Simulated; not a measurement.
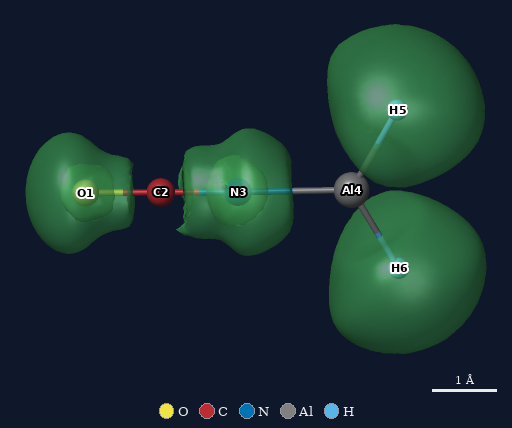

Figure 1: CH2AlNO. Isosurface of the electron localisation function at 0.75 (green), seen at a tilt. Core shells and regions of very low density are left out.

These are results of RKS BLYP-D4/def2-SVP, not measurements.

```yaml
atoms:
  - { symbol: O, position_ang: [1.6837, -2.2294, 0.9744] }
  - { symbol: C, position_ang: [1.0324, -1.3233, 0.5760] }
  - { symbol: N, position_ang: [0.3643, -0.3943, 0.1667] }
  - { symbol: Al, position_ang: [-0.6186, 0.9873, -0.4160] }
  - { symbol: H, position_ang: [-0.8456, 2.1946, 0.5836] }
  - { symbol: H, position_ang: [-1.1931, 0.9072, -1.8897] }
```

Describe the localisation domains.

Answer. The ELF exceeds this value in two regions around hydrogen nuclei, one region on N in which the atom's valence shell and bonds are merged and one region on O in which the atom's valence shell and bonds are merged.

Values along some short contacts:
C–O (1.18 Å): the ELF peaks at about 0.85 between the atoms: a short, multiple covalent bond. C–N (1.22 Å): the ELF peaks at about 0.85 between the atoms (a short, multiple covalent bond).

Run time: the BLYP-D4/def2-SVP relaxation behind this (6 atoms in its input) took 23 s (wall time) on one thread of Arm Neoverse V1, with a peak memory of 0.15 GiB. Launch command: `dft run input.yaml --threads 1 --pin off --max-ram 2048MiB --backend cpu --events-out ev --progress --plain --runs-dir out`. The host was shared with other jobs. The program was a development build.
